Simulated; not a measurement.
# 1T-PbClBr bilayer: electron bands

1T-PbClBr bilayer, with a = 4.376 Å in the plane. The plot shows bands taken from a PBE calculation by the program (a plane-wave cutoff of 420 eV and 18 × 18 × 1 k-points). Zero is the top of the valence band.

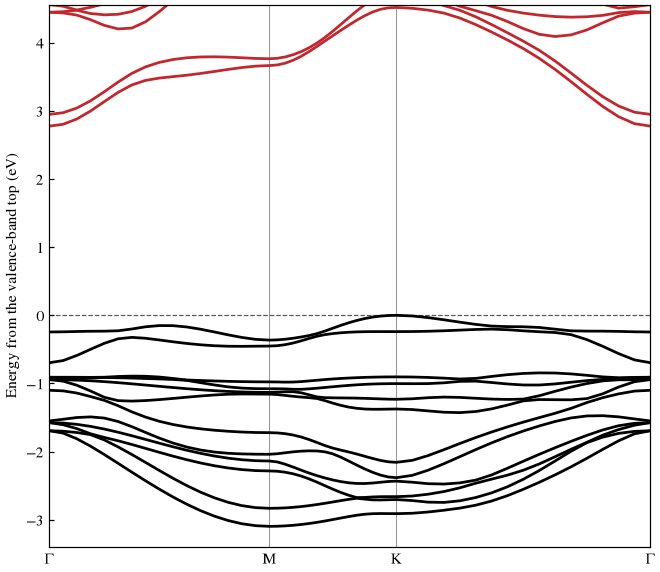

Along this path the valence-band top lies at K and the conduction-band bottom at Γ. That makes an indirect gap of 2.78 eV. Vertical transitions start at 3.02 eV, at Γ. The uppermost set of filled bands, 12 in number, spans 3.1 eV on these lines. Gaps from PBE tend to fall short of measured ones, often by a third or more. Spin–orbit coupling is left out.

Measured cost: 20 s on 4 threads of AMD EPYC 9R14 (Zen 4), shared host (SCF, bands and DOS, PBE-D3(BJ), PbBrCl, 6 atoms, k-mesh 18×18×1, cutoff 420 eV).
